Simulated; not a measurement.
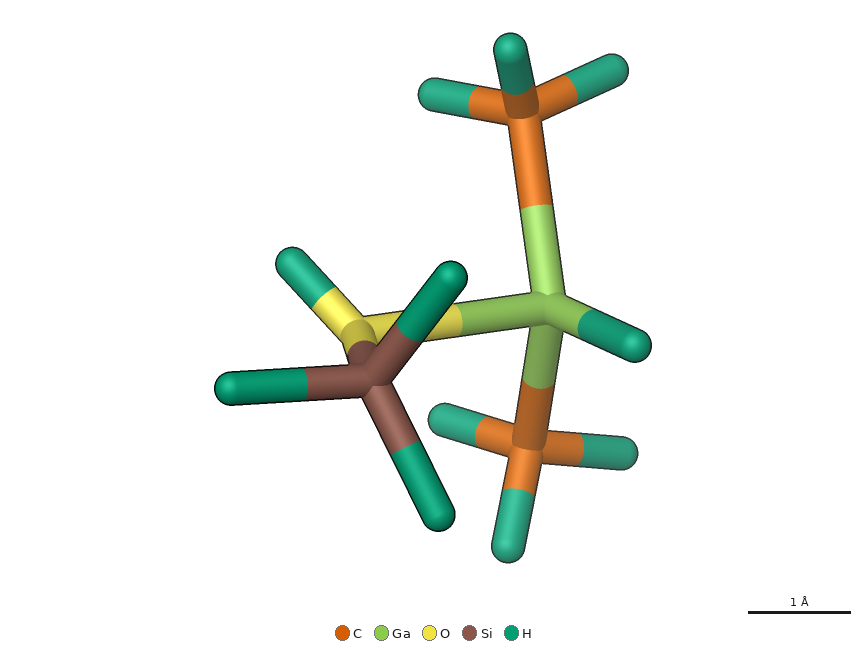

The picture shows the input geometry.

Input:

```yaml
crystal:
  periodic: [false, false, false]
  atoms:
    - {symbol: C, position_ang: [-0.755726, -2.024967, -0.906133]}
    - {symbol: Ga, position_ang: [0.482461, -0.773191, -0.007234]}
    - {symbol: C, position_ang: [1.969699, 0.067019, -1.018297]}
    - {symbol: O, position_ang: [-0.784867, 1.038643, 0.096615]}
    - {symbol: Si, position_ang: [-1.119826, 1.619871, 1.639841]}
    - {symbol: H, position_ang: [-0.316462, -3.025964, -0.951121]}
    - {symbol: H, position_ang: [-0.968592, -1.713887, -1.931742]}
    - {symbol: H, position_ang: [-1.701570, -2.107014, -0.366256]}
    - {symbol: H, position_ang: [0.582213, -0.808445, 1.582763]}
    - {symbol: H, position_ang: [2.391247, 0.927281, -0.492236]}
    - {symbol: H, position_ang: [2.781904, -0.651751, -1.161236]}
    - {symbol: H, position_ang: [1.652815, 0.387355, -2.015370]}
    - {symbol: H, position_ang: [-0.540426, 1.681832, -0.573380]}
    - {symbol: H, position_ang: [0.128234, 1.958203, 2.360022]}
    - {symbol: H, position_ang: [-1.942102, 2.845371, 1.466349]}
    - {symbol: H, position_ang: [-1.882004, 0.557245, 2.321718]}
basis:
  gaussian: {orbitals: def2-SVP}
hamiltonian: {xc: {name: revPBE}, dispersion: d3bjatm}
md: {timestep: 0.5 fs, n_steps: 20, ensemble: nvt_nose_hoover, temperature: 1000, initial_velocities: maxwell_boltzmann, seed: 45}
```

Command:

```sh
dft run in.yaml --threads 4 --pin off --events-out ev --progress --plain --max-ram 11315MiB
```

Result (its end):

```
mean field -64536.69055992 eV, -2371.6796335371 hartree, gradient 1.6e-5 eV, S^2 0.000000; 1 other end points of the search recorded, 0 dependent functions left out
the calculation of the forces begins
reference -64536.69061653 eV, -2371.6796356173 hartree; 38, 38 occupied and 109, 109 virtual orbitals, 1648 factors
md step    20: t =    10.00 fs  T =   516.8 K  F+E_penalty+E_count = -64537.42917724 eV  E_kin = 0.935211 eV  conserved = -64536.49667285 eV  (30 SCF iters, 3 dispersion substeps)
Total energy: -64537.42923385 eV, -2371.7067793033 hartree
Atom 0 at    -0.733427    -2.117211    -0.859008 Å, force    -0.901742     1.376159     1.194668 eV/Å
Atom 1 at     0.437179    -0.750442    -0.022543 Å, force     2.354352    -0.794760     0.425636 eV/Å
Atom 2 at     2.167940     0.049416    -1.064495 Å, force    -2.374203     0.208483     1.938968 eV/Å
Atom 3 at    -0.800780     1.094800     0.082140 Å, force     0.173037    -2.303554     1.318949 eV/Å
Atom 4 at    -1.108298     1.598162     1.667146 Å, force    -1.476805    -0.775559     1.430352 eV/Å
Atom 5 at    -0.387078    -3.119839    -0.760386 Å, force     0.858268    -1.360843     0.355575 eV/Å
Atom 6 at    -0.715167    -1.878581    -1.906867 Å, force    -0.762620     0.159845    -1.189658 eV/Å
Atom 7 at    -1.725579    -2.084947    -0.321647 Å, force     0.264785     0.107171    -0.832853 eV/Å
Atom 8 at     0.828148    -1.082860     1.568236 Å, force    -0.487310     0.579113    -0.352978 eV/Å
Atom 9 at     2.344791     1.008694    -0.555745 Å, force     0.305646     0.278652     0.070662 eV/Å
Atom 10 at     3.062247    -0.556263    -1.065624 Å, force     0.501351    -0.625249    -0.183679 eV/Å
Atom 11 at     1.692830     0.253369    -2.001568 Å, force     0.131586     0.184498    -1.585314 eV/Å
Atom 12 at    -0.668481     1.653809    -0.649709 Å, force     0.351869     1.668697    -1.748182 eV/Å
Atom 13 at     0.006840     1.972256     2.537823 Å, force     0.858277    -0.210589     0.126225 eV/Å
Atom 14 at    -1.825837     2.871351     1.554214 Å, force    -0.620030     0.515361    -0.208904 eV/Å
Atom 15 at    -1.991850     0.462093     2.357610 Å, force     0.823539     0.992574    -0.759466 eV/Å
Dipole moment:    -0.426267     0.684417    -0.104117 e Å
```

Self-consistency was reached.

Time and hardware: the run behind this (16 atoms in its input) took 73 s on 4 threads of Arm Neoverse N1. The host was shared, and the program was a development build.
